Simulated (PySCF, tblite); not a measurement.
# C₃H₉B₂ClO: geometry, infrared bands and NMR shifts

Wanted: the infrared bands and NMR shifts of C₃H₉B₂ClO (`BBO[C@H](C)CCl`), by calculation.

Computed with tblite 0.8.0 and PySCF 2.14.0, with density-fitted response routines of our own, on a single molecule in the gas phase. Atoms are numbered from 0 throughout.

### Step 1. The molecule as given

16 atoms, charge 0, multiplicity 1; geometry from: force field or distance geometry start.

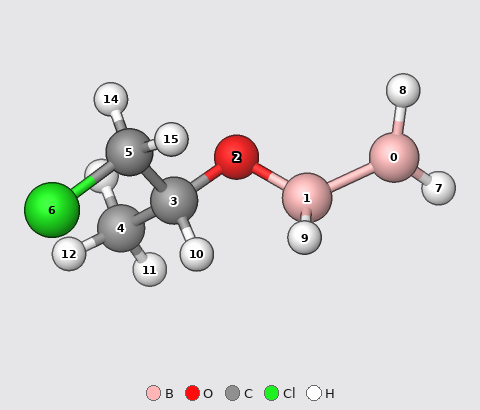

As it starts; boron pink, oxygen red, carbon grey, chlorine green, hydrogen white, atoms numbered.

### Step 2. Relaxing the molecule with GFN2-xTB

What the job is given:

```
{"job": {"kind": "relax", "xc": "GFN2-xTB", "basis": "xTB"}, "charge": 0, "multiplicity": 1}
B      3.230500    -0.083000    -0.098400
B      1.635900    -0.309500     0.388300
O      0.539700     0.133800    -0.464100
C     -0.645700    -0.076000     0.229900
C     -1.594300    -1.030900    -0.453300
C     -1.313900     1.280100     0.459800
Cl    -2.792700     0.961600     1.355300
H      3.931000    -1.004500    -0.257400
H      3.544900     0.976100    -0.561800
H      1.471200    -0.240800     1.585800
H     -0.403000    -0.533600     1.237200
H     -1.189900    -2.056500    -0.518600
H     -2.559900    -0.992300     0.105500
H     -1.788500    -0.613800    -1.461100
H     -1.487700     1.708400    -0.543800
H     -0.585300     1.889900     1.068100
```

Run with:

```bash
OMP_NUM_THREADS=1 python probes_run.py task.json out
```

This one command runs all jobs of the session in turn.

The log of the run:

```text
step      E/eV     max force
  0    -600.54541    3.782
  1    -600.94352    2.146
  2    -601.18712    2.193
  3    -601.28630    0.794
  4    -601.35956    0.562
  5    -601.38959    0.603
  6    -601.42681    0.586
  7    -601.45611    0.495
  8    -601.48727    0.547
  9    -601.51290    0.435
 10    -601.53012    0.315
 11    -601.53904    0.199
 12    -601.54440    0.204
 13    -601.54885    0.215
 14    -601.55296    0.196
 15    -601.55602    0.122
 16    -601.55836    0.142
 17    -601.56050    0.120
 18    -601.56241    0.120
 19    -601.56418    0.123
 20    -601.56594    0.152
 21    -601.56775    0.138
 22    -601.56969    0.122
 23    -601.57153    0.112
 24    -601.57301    0.104
 25    -601.57422    0.096
 26    -601.57535    0.102
 27    -601.57644    0.081
 28    -601.57744    0.094
 29    -601.57832    0.088
 30    -601.57921    0.078
 31    -601.58023    0.082
 32    -601.58116    0.077
 33    -601.58174    0.049
 34    -601.58202    0.035
 35    -601.58220    0.034
 36    -601.58237    0.034
 37    -601.58255    0.033
 38    -601.58270    0.025
 39    -601.58282    0.023
 40    -601.58291    0.023
 41    -601.58298    0.023
 42    -601.58304    0.018
 43    -601.58311    0.023
 44    -601.58317    0.021
 45    -601.58323    0.018
 46    -601.58328    0.018
 47    -601.58334    0.026
 48    -601.58344    0.036
 49    -601.58357    0.040
 50    -601.58371    0.030
 51    -601.58384    0.031
 52    -601.58394    0.023
 53    -601.58404    0.024
 54    -601.58413    0.025
 55    -601.58420    0.020
 56    -601.58424    0.018
 57    -601.58428    0.019
 58    -601.58433    0.019
 59    -601.58439    0.019
 60    -601.58443    0.017
 61    -601.58448    0.019
 62    -601.58454    0.021
 63    -601.58462    0.022
 64    -601.58470    0.025
 65    -601.58477    0.021
 66    -601.58484    0.023
 67    -601.58490    0.018
 68    -601.58494    0.012
 69    -601.58496    0.010
```

Relaxation path: (not every step is listed)

```csv
step,energy from step 0 (eV),largest force (eV/Å)
0,0.0000,3.7815
1,-0.3981,2.1463
2,-0.6417,2.1928
3,-0.7409,0.7944
4,-0.8142,0.5625
5,-0.8442,0.6035
6,-0.8814,0.5856
7,-0.9107,0.4950
8,-0.9419,0.5473
13,-1.0034,0.2146
18,-1.0170,0.1201
23,-1.0261,0.1120
28,-1.0320,0.0939
33,-1.0363,0.0486
38,-1.0373,0.0246
43,-1.0377,0.0227
48,-1.0380,0.0364
53,-1.0386,0.0238
58,-1.0389,0.0187
63,-1.0392,0.0218
64,-1.0393,0.0247
65,-1.0394,0.0205
66,-1.0394,0.0226
67,-1.0395,0.0185
68,-1.0395,0.0117
69,-1.0396,0.0096
```

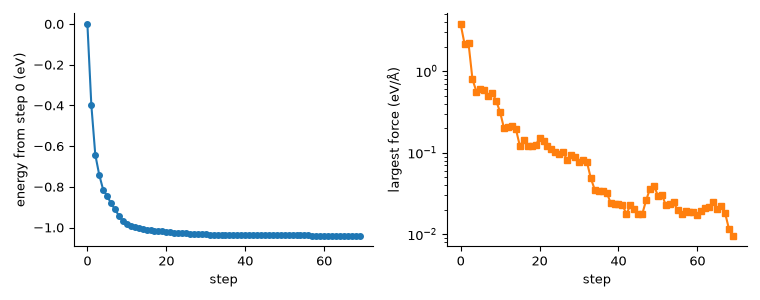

Energy and force, step by step.

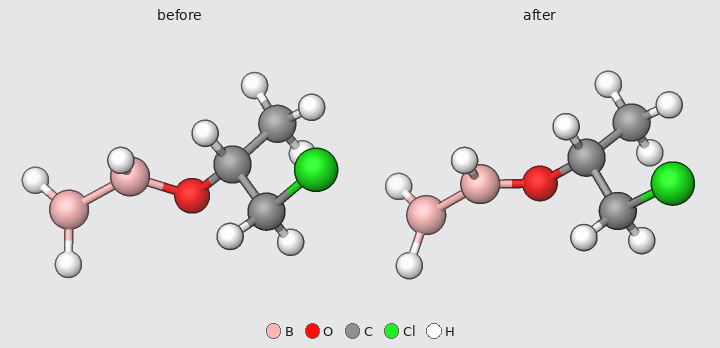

Before and after, at one scale.

Close pairs (by a distance rule), those that changed most:

| bond | before (Å) | after (Å) | change (Å) |
| --- | --- | --- | --- |
| B1–O2 | 1.458 | 1.338 | -0.120 |
| C5–H15 | 1.128 | 1.091 | -0.037 |
| C3–H10 | 1.133 | 1.100 | -0.032 |
| C4–H12 | 1.116 | 1.087 | -0.030 |
| B0–B1 | 1.683 | 1.654 | -0.028 |
| B0–H8 | 1.198 | 1.172 | -0.026 |
| O2–C3 | 1.390 | 1.414 | +0.024 |
| C4–H13 | 1.108 | 1.087 | -0.020 |

The final coordinates are the input of the step that follows.

### Step 3. Harmonic vibrations with GFN2-xTB

What the job is given:

```
{"job": {"kind": "ir", "xc": "GFN2-xTB", "basis": "xTB"}, "charge": 0, "multiplicity": 1}
B      3.194094    -0.003472    -0.264103
B      1.703629    -0.127280     0.442343
O      0.547161    -0.081162    -0.228014
C     -0.731829    -0.170562     0.368028
C     -1.623007    -1.067303    -0.485047
C     -1.285056     1.254208     0.459565
Cl    -2.830538     1.285647     1.332502
H      3.805726    -0.945111    -0.599189
H      3.757445     1.019824    -0.356847
H      1.660760    -0.273661     1.631436
H     -0.646703    -0.582642     1.384882
H     -1.220975    -2.076750    -0.508244
H     -2.627703    -1.093753    -0.072066
H     -1.662359    -0.684699    -1.502162
H     -1.459397     1.662577    -0.536159
H     -0.588846     1.893083     1.004652
```

The log of the run:

```text
mode    cm-1     km/mol
  1      36.4      0.01
  2      72.5      3.10
  3     104.7      0.56
  4     151.7      0.81
  5     194.3      1.46
  6     211.2      1.82
  7     247.7      0.41
  8     296.8      4.21
  9     373.3      2.53
 10     399.6      3.64
 11     470.8      0.83
 12     555.2      4.74
 13     695.6     43.00
 14     762.2      8.77
 15     832.4     77.11
 16     833.7     54.84
 17     859.2      4.52
 18     902.0      0.12
 19     936.4      8.43
 20    1057.2      3.85
 21    1084.3     68.04
 22    1098.4      6.65
 23    1133.0     29.19
 24    1179.4     20.75
 25    1186.7     11.94
 26    1230.8      4.54
 27    1287.5    260.24
 28    1308.1     13.66
 29    1317.5     11.34
 30    1398.2     17.22
 31    1435.0      2.87
 32    1473.7      4.85
 33    1489.0      3.66
 34    2371.2    188.64
 35    2624.7     88.40
 36    2643.0    123.94
 37    2867.0     43.46
 38    2978.5      5.31
 39    2986.0      3.78
 40    3043.2     16.97
 41    3049.3     15.69
 42    3049.8     25.56
```

The strongest bands and the atoms that carry them (share of the mass-weighted mode):

| cm⁻¹ | km/mol | atoms |
| --- | --- | --- |
| 832 | 77.1 | B0 30 %, B1 23 %, H7 19 %, H8 15 % |
| 834 | 54.8 | H9 39 %, B1 31 % |
| 1084 | 68.0 | H9 30 %, C3 15 %, O2 12 % |
| 1288 | 260.2 | B1 51 %, O2 34 % |
| 2371 | 188.6 | H9 93 % |
| 2625 | 88.4 | H8 49 %, H7 47 % |
| 2643 | 123.9 | H7 46 %, H8 43 %, B0 11 % |
| 2867 | 43.5 | H10 93 % |

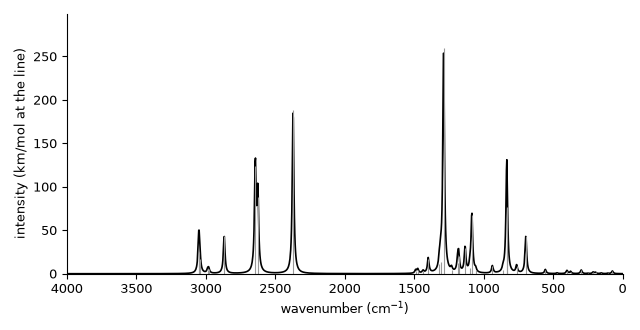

The infrared spectrum from these modes, unscaled. Lines are broadened to a width of 14 cm⁻¹ (Lorentzian).

### Step 4. NMR shieldings: PBE0/pcSseg-1

The job, as its differences from that of step 3:

```diff
@@ -1,2 +1,2 @@
-{"job": {"kind": "ir", "xc": "GFN2-xTB", "basis": "xTB"}, "charge": 0, "multiplicity": 1}
+{"job": {"kind": "nmr", "xc": "PBE0", "basis": "pcSseg-1"}, "charge": 0, "multiplicity": 1}
 B      3.194094    -0.003472    -0.264103
```

With the program's defaults for keys left out, this is: GIAO PBE0/pcSseg-1 NMR shielding, non-relativistic, gas phase.

The log of the run:

```text
coarse grid: 13720 points
cycle   1  E = -704.2331294136  dE =  5.958e-01  |g| = 5.758e-01  |ddm| = 3.384e+00
cycle   2  E = -704.1595156985  dE =  7.361e-02  |g| = 8.696e-01  |ddm| = 1.170e+00
cycle   3  E = -704.2979500372  dE = -1.384e-01  |g| = 1.104e-01  |ddm| = 7.770e-01
cycle   4  E = -704.3002941772  dE = -2.344e-03  |g| = 3.476e-02  |ddm| = 1.147e-01
cycle   5  E = -704.3005455780  dE = -2.514e-04  |g| = 9.103e-03  |ddm| = 3.398e-02
cycle   6  E = -704.3005650593  dE = -1.948e-05  |g| = 2.507e-03  |ddm| = 9.923e-03
cycle   7  E = -704.3005665452  dE = -1.486e-06  |g| = 7.427e-04  |ddm| = 2.920e-03
final grid: 127344 points
cycle   8  E = -704.3500492278  dE = -4.444e-05  |g| = 1.080e-02  |ddm| = 2.714e-02
cycle   9  E = -704.3500283893  dE =  2.084e-05  |g| = 1.530e-02  |ddm| = 1.679e-02
cycle  10  E = -704.3500730257  dE = -4.464e-05  |g| = 1.758e-03  |ddm| = 1.029e-02
cycle  11  E = -704.3500736410  dE = -6.153e-07  |g| = 3.926e-04  |ddm| = 1.898e-03
cycle  12  E = -704.3500736730  dE = -3.208e-08  |g| = 9.584e-05  |ddm| = 4.442e-04
cycle  13  E = -704.3500736752  dE = -2.166e-09  |g| = 3.026e-05  |ddm| = 1.136e-04
cycle  14  E = -704.3500736754  dE = -2.117e-10  |g| = 6.173e-06  |ddm| = 2.644e-05
converged SCF energy = -704.3500736754

GIAO shielding tensors (ppm)
atom      isotropic    diamagn.    paramagn.     s11        s22        s33       span
  0 B       -2.055     196.799    -198.853   -110.510    -39.450    143.796    254.305
  1 B       40.176     194.162    -153.987    -22.556     46.330     96.754    119.310
  2 O       90.604     396.730    -306.126    -66.732     27.970    310.573    377.304
  3 C       99.003     241.751    -142.747     68.071     76.799    152.140     84.069
  4 C      164.819     246.211     -81.392    153.469    155.530    185.457     31.988
  5 C      132.203     246.907    -114.704    106.214    132.811    157.583     51.369
  6 Cl     878.833    1145.292    -266.459    734.179    826.849   1075.473    341.294
  7 H       22.213      29.794      -7.581     10.610     26.347     29.683     19.073
  8 H       22.238      29.846      -7.608     10.454     26.563     29.698     19.244
  9 H       25.263      31.130      -5.867     21.593     26.292     27.903      6.310
 10 H       27.622      30.827      -3.204     25.895     27.378     29.594      3.700
 11 H       30.200      29.286       0.914     26.191     27.551     36.857     10.666
 12 H       29.751      28.445       1.306     24.188     30.786     34.278     10.091
 13 H       30.453      29.517       0.936     27.148     28.436     35.775      8.627
 14 H       28.264      29.380      -1.116     23.762     27.684     33.348      9.586
 15 H       28.186      29.667      -1.481     22.447     28.263     33.849     11.402
```

It took 88 s on 1 thread of Intel Xeon at 2.50GHz, shared host; peak memory 0.77 GiB.

The references, computed at this level on geometries of the same kind, shield at (ppm): 1H TMS 31.72, 13C TMS 186.9, 17O H2O 336.1, 11B BF3·OEt2 100.1, 35Cl HCl 950. Their shielding less the atom's gives the shift. The references are single molecules in the gas phase, so shifts against H2O, NH3, PH3, H3PO4 or CFCl3 are not on the usual liquid scales and can be off by tens of ppm. Atoms listed in one row are averaged.

| atoms | environment | σ (ppm) | δ (ppm) | δ scaled to CDCl3 |
| --- | --- | --- | --- | --- |
| C3 | sp3 CH bonded to O | 99.0 | 87.9 | 83.9 |
| C5 | sp3 CH2 bonded to Cl | 132.2 | 54.7 | 51.5 |
| C4 | methyl carbon | 164.8 | 22.1 | 19.7 |
| H7, H8 | hydrogen on a boron bonded to B | 22.23 | 9.49 | – |
| H9 | hydrogen on a boron bonded to B, O | 25.26 | 6.45 | – |
| H10 | hydrogen on an sp3 CH bonded to O | 27.62 | 4.09 | 3.97 |
| H15 | hydrogen on an sp3 CH2 bonded to Cl | 28.19 | 3.53 | 3.43 |
| H14 | hydrogen on an sp3 CH2 bonded to Cl | 28.26 | 3.45 | 3.36 |
| H11, H12, H13 | hydrogen on a methyl carbon | 30.13 | 1.58 | 1.60 |
| B0 | boron bonded to B, 2 H | -2.1 | 102.1 | – |
| B1 | boron bonded to B, O, H | 40.2 | 59.9 | – |
| O2 | oxygen bonded to C, B | 90.6 | 245.5 | – |
| Cl6 | chlorine bonded to C | 879 | 71 | – |

The scaled column applies a straight-line fit of computed shieldings to shifts measured in CDCl3, with any fitted terms for Cl, Br or S neighbours (root-mean-square error 0.16 ppm for H, 1.9 ppm for C).

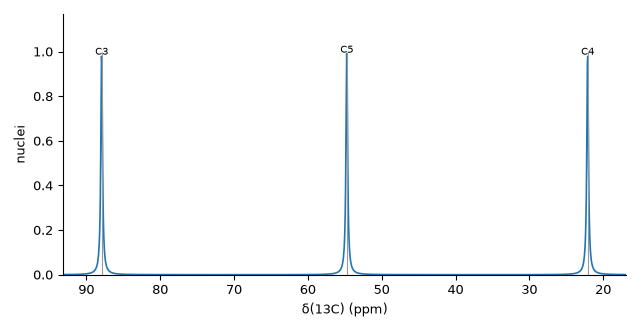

13C lines at the computed shifts, without couplings. Lines are broadened to a width of 0.26 ppm (Lorentzian).

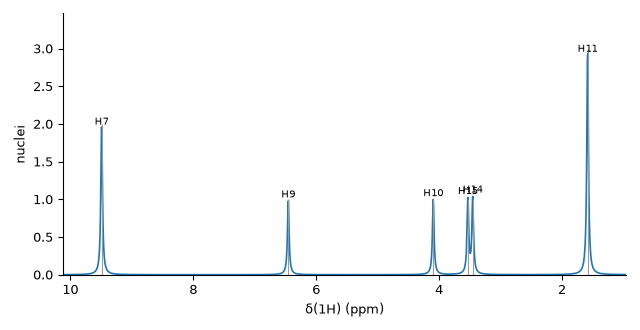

1H lines at the computed shifts, without couplings. Lines are broadened to a width of 0.03 ppm (Lorentzian).

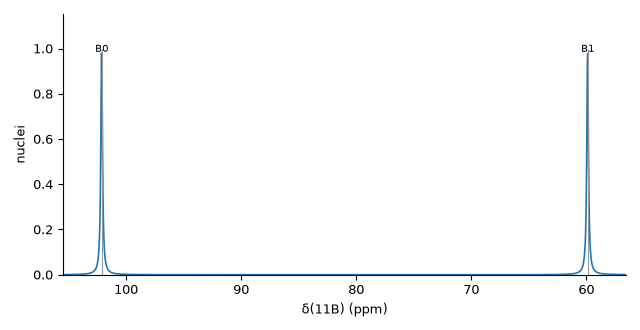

11B lines at the computed shifts, without couplings. Lines are broadened to a width of 0.17 ppm (Lorentzian).

The run also stored atomic charges by several schemes (e):

```
atoms  Mulliken    IAO  Hirshfeld  ESP fit
   B0     -0.06  -0.06       0.10     0.31
   B1      0.26   0.13       0.12     0.20
   O2     -0.47  -0.35      -0.14    -0.43
   C3     -0.02   0.10       0.05     0.57
   C4     -0.20  -0.43      -0.13    -0.52
   C5     -0.16  -0.25      -0.04    -0.60
  Cl6     -0.15  -0.10      -0.05    -0.10
```

IAO charges:

B0 -0.06; B1 0.13; O2 -0.35; C3 0.10; C4 -0.43; C5 -0.25; Cl6 -0.10; H7 0.03; H8 0.03; H9 -0.01; H10 0.13; H11 0.15; H12 0.16; H13 0.15; H14 0.16; H15 0.17

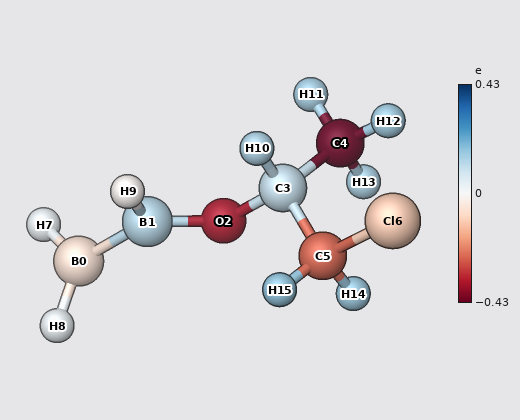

IAO charges, as colours on the atoms.

Mayer bond orders: B0–B1 1.04, B1–O2 1.24, O2–C3 0.82, C3–C4 1.04, C3–C5 0.98, C5–Cl6 0.99.

Orbitals, density, ELF and potential are computed afterwards from the orbital file.

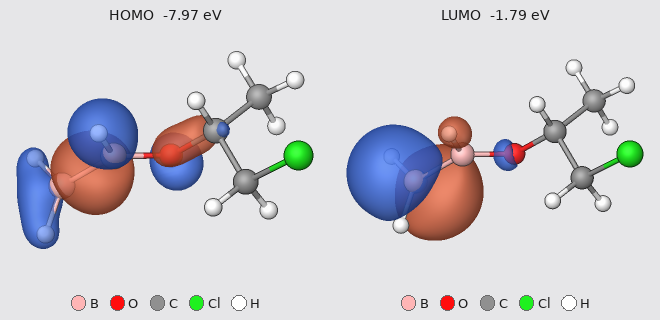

PBE0/pcSseg-1 orbitals near the gap, drawn at the value that encloses 70 % of each; the two colours are the two signs.

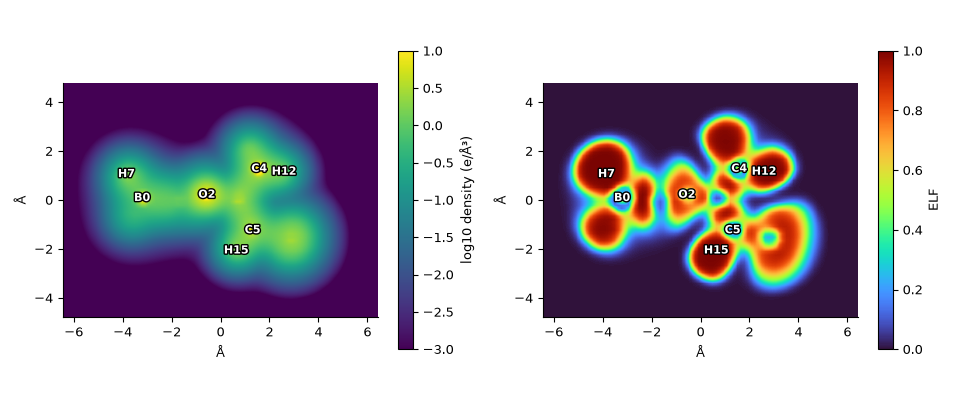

Density (left) and ELF (right) in a plane through or near 7 of the atoms.

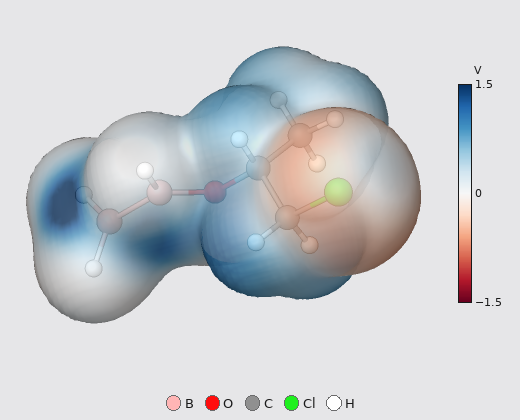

Electrostatic potential on the surface of density 0.002 e/bohr³; red is low, blue high. It runs from -0.71 V near O2 to 1.50 V near B0.

### Step 5. Results

```
                                                              quantity                                   value
                             strongest single infrared mode (GFN2-xTB)                   1288 cm⁻¹, 260 km/mol
                                          zero-point energy (GFN2-xTB)                           74.7 kcal/mol
                                13C shifts against TMS (PBE0/pcSseg-1)                    87.9, 54.7, 22.1 ppm
1H shifts against TMS (PBE0/pcSseg-1, means over atoms taken as alike)  9.49, 6.45, 4.09, 3.53, 3.45, 1.58 ppm
                           11B shifts against BF3·OEt2 (PBE0/pcSseg-1)                         102.1, 59.9 ppm
                                17O shifts against H2O (PBE0/pcSseg-1)                               245.5 ppm
                               35Cl shifts against HCl (PBE0/pcSseg-1)                                  71 ppm
                                 surface potential, least and greatest                      -0.71 V and 1.50 V
```

In words: Relaxing lowered the energy by 1.040 eV in 69 steps; the close pair that moved most is B1–O2, from 1.458 to 1.338 Å. All 42 modes are real, so the xTB geometry is a minimum. The strongest single mode, at 1288 cm⁻¹, moves mainly B1 and O2. Unscaled tight-binding wavenumbers are off by several per cent, some by more. Its intensities can rank the bands wrongly. The most deshielded carbon is C3 (sp3 CH bonded to O), at 87.9 ppm: deshielded by the electronegative neighbour. At PBE0/pcSseg-1: The largest span, 377 ppm, is at O2, where the paramagnetic term is -306 ppm. By nearest atom (PBE0/pcSseg-1), the HOMO sits on B0, B1 about 22 % each; H9 22 % and the LUMO on B0 55 %; H7, H8 about 15 % each.
